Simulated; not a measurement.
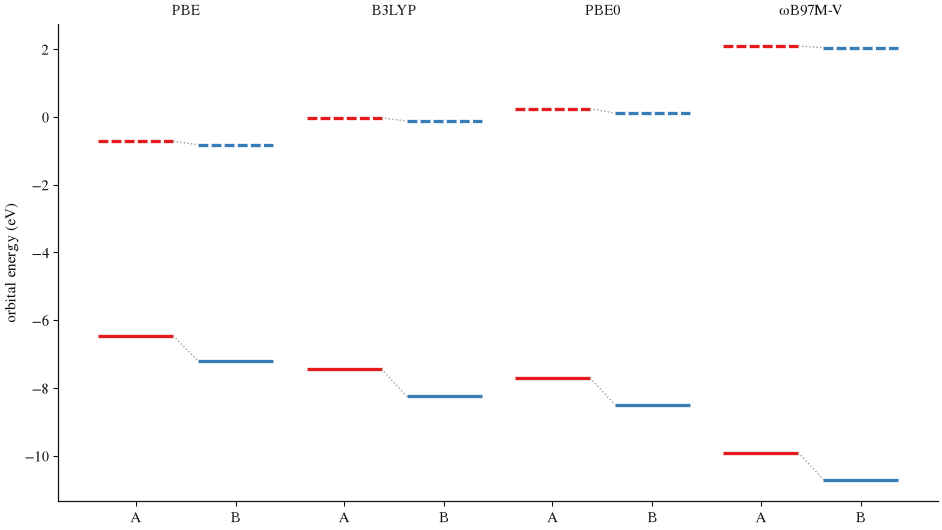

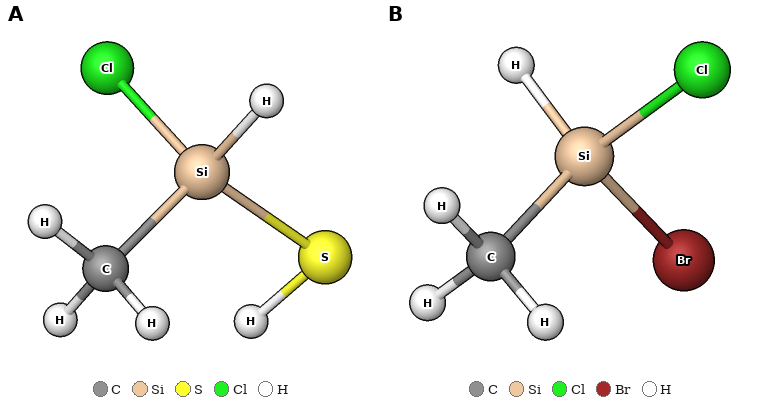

One change: A, CH₅ClSSi (SMILES C[Si@@H](S)Cl), becomes B, CH₄BrClSi (SMILES C[Si@@H](Cl)Br). SH on Si is replaced by Br. HOMO (solid) and LUMO (dashed) computed in def2-TZVPP at PBE0-D4/def2-TZVP geometries, both minima by their frequencies, gas phase. Empty levels above zero depend strongly on the basis.

### What does the change do to HOMO and LUMO?

PBE: the HOMO falls by 0.74 eV, the LUMO falls by 0.11 eV, and the separation goes from 5.75 to 6.38 eV. B3LYP: the HOMO falls by 0.80 eV, the LUMO falls by 0.09 eV, and the separation goes from 7.41 to 8.12 eV. PBE0: the HOMO falls by 0.79 eV, the LUMO falls by 0.13 eV, and the separation goes from 7.94 to 8.60 eV. ωB97M-V: the HOMO falls by 0.80 eV, the LUMO falls by 0.05 eV, and the separation goes from 11.99 to 12.74 eV.

### Do the functionals agree on the effect?

They agree on the direction for both levels; the HOMO shift lies between −0.80 and −0.74 eV and the LUMO shift between −0.13 and −0.05 eV, while the separations themselves differ by up to 6.4 eV between functionals.
